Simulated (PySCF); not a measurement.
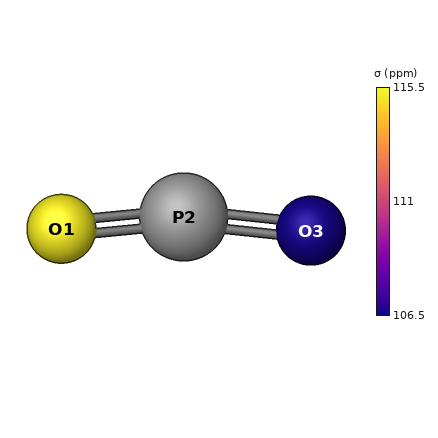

Atoms are coloured by their isotropic NMR shieldings (O only, the others grey). The species has charge +1 and is a spin singlet. Geometry: a distorted geometry made from a computed GFN2-xTB structure, not a minimum. Method: GIAO PBE0/pcSseg-1 NMR shielding, non-relativistic, gas phase (PySCF 2.14.0).

Give the isotropic NMR shieldings of the O atoms atom by atom.

```csv
atom,σ (ppm)
O1,115.2
O3,106.7
```

Time and hardware: the PBE0/pcSseg-1 NMR shielding run behind this (3 atoms in its input) took 6.1 s on one thread (processor not recorded).
